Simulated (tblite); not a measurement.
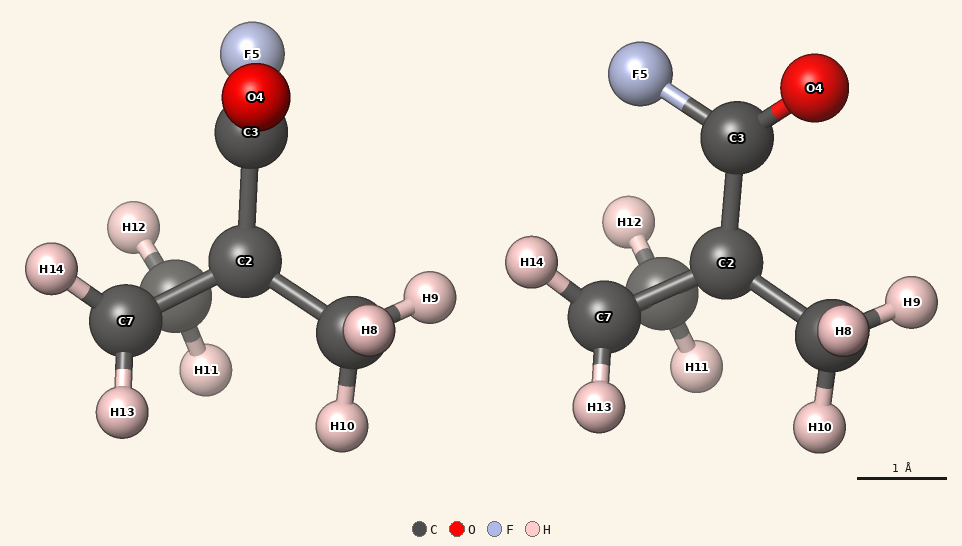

Two geometries of C₅H₇FO, drawn at one scale. One is the start of a relaxation, the other its converged end. Style: ball-and-stick. Shown at a tilt.

All numbers below come from tblite 0.8.0, GFN2-xTB geometry optimisation, gas phase. 

Which of the two is the end point?

The right one is the relaxed one. The F atom moves most after the best rigid fit: 1.23 Å. Largest moves by element: F 1.23 Å, O 1.06 Å, H 0.18 Å, C 0.11 Å. Among the contacts that change: C–C 1.509 → 1.466 Å, C–F 1.332 → 1.375 Å, C–H 1.107 → 1.086 Å, C–O 1.203 → 1.183 Å. Among the angles between lasting bonds that change: C–C–O 123.4° → 129.4°, C–C–F 117.9° → 112.1°, C–C–H 118.6° → 116.3°. Groups turn about C–C by about 65°. After 94 geometry steps the energy has fallen by 0.288 eV.
